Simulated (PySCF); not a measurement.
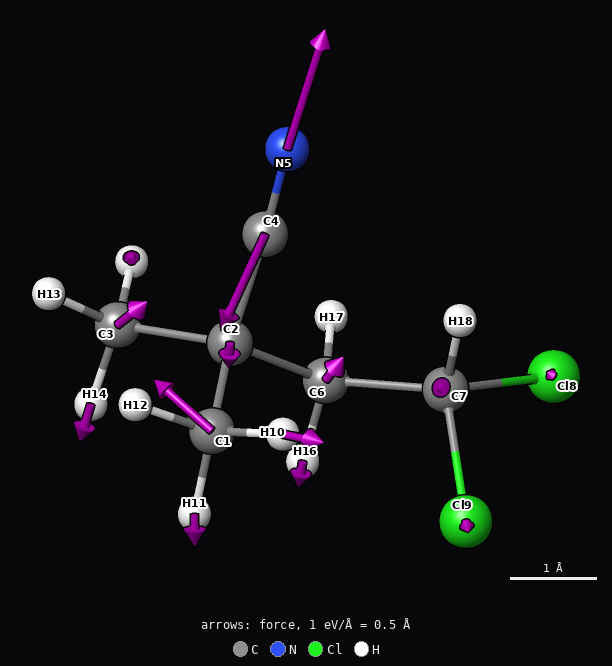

Starting geometry of C₆H₉Cl₂N with the computed forces as purple arrows. The picture is a ball-and-stick view, seen from a free direction.

The start comes from GFN2-xTB. Its atoms were then displaced at random by about 0.01 Å.

The calculation used PBE0-D3(BJ)/def2-SVP geometry optimisation, gas phase (PySCF). 

Is this structure relaxed? If not, where do the atoms go?

Answer. It isn't relaxed: the largest force vector, on the N atom, is 3.27 eV/Å. The final displacements have little in common with the starting forces (cosine between the two patterns 0.13). After 5 geometry steps the energy has fallen by 3.58 kcal/mol. The largest move after the best rigid fit is that of an H atom, 0.21 Å. By element the largest moves are H 0.21 Å, Cl 0.20 Å, N 0.09 Å, C 0.08 Å. Some distances before and after: C–H 1.062 → 1.097 Å, C–N 1.134 → 1.158 Å, C–C 1.536 → 1.517 Å, C–C 1.453 → 1.471 Å. Among the angles between lasting bonds that change: H–C–H 111.6° → 108.1°, C–C–C 114.4° → 117.5°, C–C–N 176.3° → 178.7°.

Run time: the PBE0-D3(BJ)/def2-SVP geometry optimisation behind this (18 atoms in its input) needed 2.9 min of wall time on one thread of Arm Neoverse N1, with a peak memory of 0.76 GiB. The host was shared with other jobs.
